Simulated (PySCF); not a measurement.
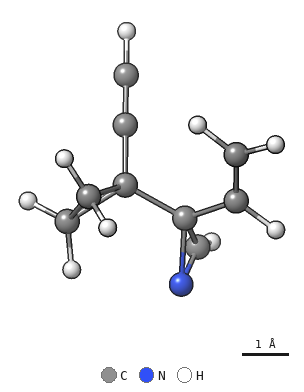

Starting structure of C9H9N. A ball-and-stick model, seen at a tilt.

The start comes from GFN2-xTB.

These are results of PySCF 2.14.0, density-fitted response routines, PBE0-D3(BJ)/def2-SVP geometry optimisation, gas phase, not measurements.

```xyz
19

C     0.8503    1.5237    2.1756
C     0.7661    0.8084    1.2180
C     0.6447   -0.0602    0.0853
C    -0.6855   -0.7680    0.0071
C    -1.8592    0.0019   -0.4443
C    -1.8728    1.3048   -0.6757
C    -0.8987   -1.9534    0.8383
N    -0.6546   -2.2423   -0.3527
C     1.8739   -0.7936   -0.3903
C     1.3271    0.3331   -1.2041
H     0.9284    2.1575    3.0074
H    -2.7544   -0.5920   -0.5839
H    -2.7690    1.8027   -1.0027
H    -1.0009    1.9203   -0.5397
H    -1.1092   -2.3523    1.8009
H     2.7947   -0.6422    0.1531
H     1.7278   -1.8006   -0.7541
H     1.8702    1.2662   -1.2242
H     0.8111    0.0954   -2.1216
```

Predict the outcome.

H11 moves most after the best rigid fit: 0.11 Å. By element the largest moves are H 0.11 Å, C 0.08 Å, N 0.02 Å. Some distances before and after: C7–H15 1.063 → 1.093 Å, C1–H11 1.049 → 1.074 Å, C4–N8 1.518 → 1.535 Å, C1–C2 1.198 → 1.212 Å. Among the angles between lasting bonds that change: N8–C7–H15 144.6° → 139.9°, C4–C7–H15 147.9° → 151.4°. The energy falls by 9.63 kJ/mol in 5 geometry steps. Largest force component: 1.1 eV/Å at the start, 0.019 eV/Å at the end.

Step by step:

```csv
step,"E − E(0), kJ/mol","largest force component, eV/Å"
0,0.00,1.0940
1,-9.35,0.3449
2,-9.57,0.0815
3,-9.57,0.0648
4,-9.62,0.0309
5,-9.63,0.0191
```

The structure at the end:

```xyz
19

C     0.9114    1.5454    2.2158
C     0.8005    0.8207    1.2502
C     0.6474   -0.0523    0.1117
C    -0.6852   -0.7650    0.0338
C    -1.8514   -0.0039   -0.4674
C    -1.8795    1.3072   -0.7187
C    -0.9035   -1.9541    0.8393
N    -0.6428   -2.2516   -0.3467
C     1.8676   -0.7875   -0.3962
C     1.3093    0.3368   -1.1959
H     1.0127    2.1905    3.0684
H    -2.7520   -0.6079   -0.6273
H    -2.7931    1.7838   -1.0813
H    -1.0069    1.9458   -0.5593
H    -1.1341   -2.4396    1.7914
H     2.8011   -0.6325    0.1488
H     1.6906   -1.8074   -0.7492
H     1.8506    1.2852   -1.2228
H     0.7475    0.0958   -2.1019
```

After the run, drawn alike:

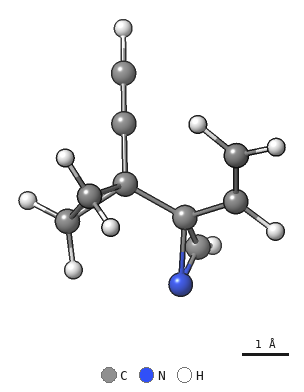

Timing: the PBE0-D3(BJ)/def2-SVP geometry optimisation behind this (19 atoms in its input) took 3.4 min (wall time) on one thread (processor not recorded).
